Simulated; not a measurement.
```xyz
8

C    -1.2860   -0.4955    1.5012
C    -0.9637   -0.6365    2.7931
F    -0.2248    0.4472   -1.4499
F     1.6111    0.6452    0.7945
Ga    0.0089    0.1947    0.2605
H    -2.2867   -0.7736    1.1538
H     0.0261   -0.3698    3.1791
H    -1.6791   -1.0272    3.5265
```

Geometry: PBE0-D3(BJ)/def2-SVP.

Computed with isolated molecule in a Gaussian basis; Kohn-Sham density functional theory, functional PBE0.

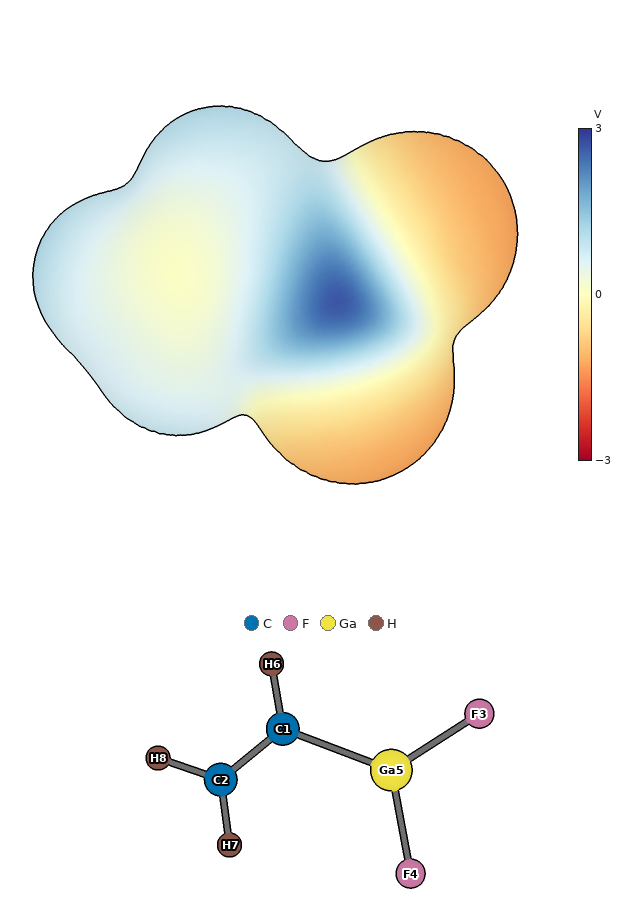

C$_{2}$H$_{3}$F$_{2}$Ga (SMILES C=[CH][Ga]([F])[F]). The electrostatic potential painted on the density surface at 0.001 e/bohr³, seen across its widest extent; the colour scale runs from red (negative) to blue (positive). The bare structure is drawn below in the same view.

### Which sites attract a positive test charge, and which a negative one?

A positive charge is drawn to the negative regions and a negative charge to the positive ones. The most negative region (about −1.3 V) lies over F3 and F4, the most positive (about +2.6 V) over Ga5.

### What dipole moment does the calculation give?

Its dipole moment is 3.71 D.

The run behind this (8 atoms in its input) needed 9 s on 2 threads of Arm Neoverse V1. The command was `dft run input.yaml --threads 2 --pin off --max-ram 4350MiB --events-out events.jsonl --progress --plain --runs-dir runs`. The host was shared with other jobs. The program was a development build.
